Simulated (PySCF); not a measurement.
# NMR shielding calculation of C4H7F3O

- system: C4H7F3O (tfee)
- method: GIAO SCAN/pcSseg-1 NMR shielding, non-relativistic, gas phase (PySCF 2.14.0)

The run did not end well. The geometry comes from this level: GFN2-xTB, altered.

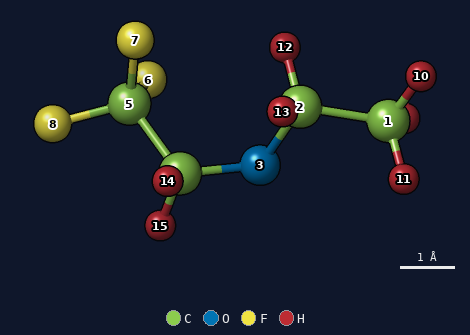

Figure 1. The structure as given in the input (ball-and-stick view, seen at a tilt; atoms are numbered from 1 in the order of the input). Bond lengths as drawn: C–C 1.67 to 1.69 Å, C–F 1.47 to 1.48 Å, C–H 1.19 to 1.21 Å and C–O 1.53 to 1.57 Å.

Input file
```
{"job": {"kind": "nmr", "xc": "SCAN", "basis": "pcSseg-1", "pop": false, "scf": {"diis": false, "max_cycle": 71}}, "charge": 0, "multiplicity": 1}
C     -2.629208     0.013226     0.284833
C     -1.038370     0.305203    -0.135147
O     -0.152352    -0.784844     0.559108
C      1.274302    -0.911194     0.033487
C      2.273718     0.393798     0.424790
F      2.147940     0.812415     1.825493
F      2.012700     1.588842    -0.403962
F      3.691243     0.041229     0.201658
H     -2.742146     0.040693     1.473505
H     -3.335996     0.846078    -0.198627
H     -2.966444    -1.065189    -0.104053
H     -0.707368     1.407549     0.228874
H     -0.895415     0.239273    -1.333875
H      1.314783    -1.031716    -1.171977
H      1.747762    -1.886574     0.555096
```

The first line tells a small driver script what to run in PySCF; the rest is the geometry in Å.

Machine: 1 CPU thread, shared host.

Launch command:
```bash
OMP_NUM_THREADS=1 python <driver script> task.json out
```

Output
```
final grid: 128456 points
cycle   1  E = -530.7704184272  dE = -6.730e-02  |g| = 1.224e+00  |ddm| = 2.984e+00
cycle   2  E = -529.1722548039  dE =  1.598e+00  |g| = 3.205e+00  |ddm| = 2.881e+00
cycle   3  E = -523.6169931691  dE =  5.555e+00  |g| = 5.288e+00  |ddm| = 5.246e+00
cycle   4  E = -469.0022197000  dE =  5.461e+01  |g| = 1.200e+01  |ddm| = 1.191e+01
cycle   5  E = -255.0166266067  dE =  2.140e+02  |g| = 2.166e+01  |ddm| = 2.479e+01
cycle   6  E = -211.0312888002  dE =  4.399e+01  |g| = 2.707e+01  |ddm| = 2.682e+01
cycle   7  E = -100.9445772335  dE =  1.101e+02  |g| = 2.598e+01  |ddm| = 2.285e+01
cycle   8  E = -188.6250211815  dE = -8.768e+01  |g| = 2.549e+01  |ddm| = 2.436e+01
cycle   9  E = -99.5339593435  dE =  8.909e+01  |g| = 2.588e+01  |ddm| = 2.463e+01
cycle  10  E = -187.7055586588  dE = -8.817e+01  |g| = 2.565e+01  |ddm| = 2.453e+01
[... 51 cycles left out ...]
cycle  62  E = -187.6777197439  dE = -8.821e+01  |g| = 2.566e+01  |ddm| = 2.455e+01
cycle  63  E = -99.4642853472  dE =  8.821e+01  |g| = 2.588e+01  |ddm| = 2.455e+01
cycle  64  E = -187.6777197438  dE = -8.821e+01  |g| = 2.566e+01  |ddm| = 2.455e+01
cycle  65  E = -99.4642853472  dE =  8.821e+01  |g| = 2.588e+01  |ddm| = 2.455e+01
cycle  66  E = -187.6777197438  dE = -8.821e+01  |g| = 2.566e+01  |ddm| = 2.455e+01
cycle  67  E = -99.4642853472  dE =  8.821e+01  |g| = 2.588e+01  |ddm| = 2.455e+01
cycle  68  E = -187.6777197438  dE = -8.821e+01  |g| = 2.566e+01  |ddm| = 2.455e+01
cycle  69  E = -99.4642853472  dE =  8.821e+01  |g| = 2.588e+01  |ddm| = 2.455e+01
cycle  70  E = -187.6777197438  dE = -8.821e+01  |g| = 2.566e+01  |ddm| = 2.455e+01
cycle  71  E = -99.4642853472  dE =  8.821e+01  |g| = 2.588e+01  |ddm| = 2.455e+01
SCF not converged, last energy = -99.4642853472
```

Outcome

- outcome: not converged
- total energy: −99.464285 hartree
- HOMO: −106.04 eV
- LUMO: −101.97 eV
- dipole moment: 674.13 D
- wall time: 2 min
- peak memory: 0.55 GiB

Some settings of this run were drawn to be unusual or wrong. The run did not converge. At least one of its steps failed, so the values that rest on that step are not results.

Hardware: one thread of Arm Neoverse V1. The machine was shared with other jobs.
